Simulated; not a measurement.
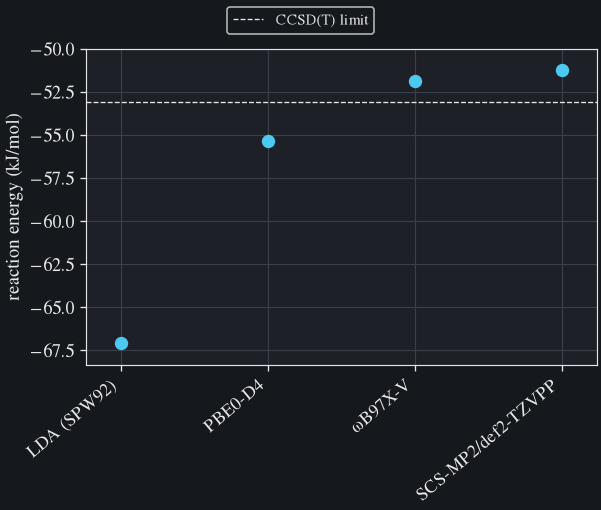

Electronic reaction energy of C₂H₉B₂N (BN(B)CC) + CH₉NSi₂ (CN[SiH2][SiH3]) → CH₁₀BNSi₂ (BN(C)[SiH2][SiH3]) + C₂H₈BN (BNCC) (SMILES in brackets) at several levels (functionals in def2-TZVPP unless a basis is named), isolated molecules at PBE0-D4 triple-zeta geometries, minima by their frequencies, no zero-point or thermal terms. The line is frozen-core CCSD(T) at the basis limit (MP2 extrapolated from triple and quadruple zeta, plus CCSD(T) less MP2 in a smaller set). The distance of SCS-MP2/def2-TZVPP to the limit includes basis error.

### What do zero-point energy and temperature add?

Zero-point change 3.8 kJ/mol; at 298.15 K and 1 bar the CCSD(T) limit plus thermal terms gives an enthalpy of reaction of −50.7 and a free energy of −45.6 kJ/mol (harmonic PBE0-D4 modes, ideal gas).

### What range do the values span, the line included?

From −67.1 kJ/mol (LDA (SPW92)) to −51.3 kJ/mol (SCS-MP2/def2-TZVPP).

Known limits of this run: one conformer of each flexible molecule.
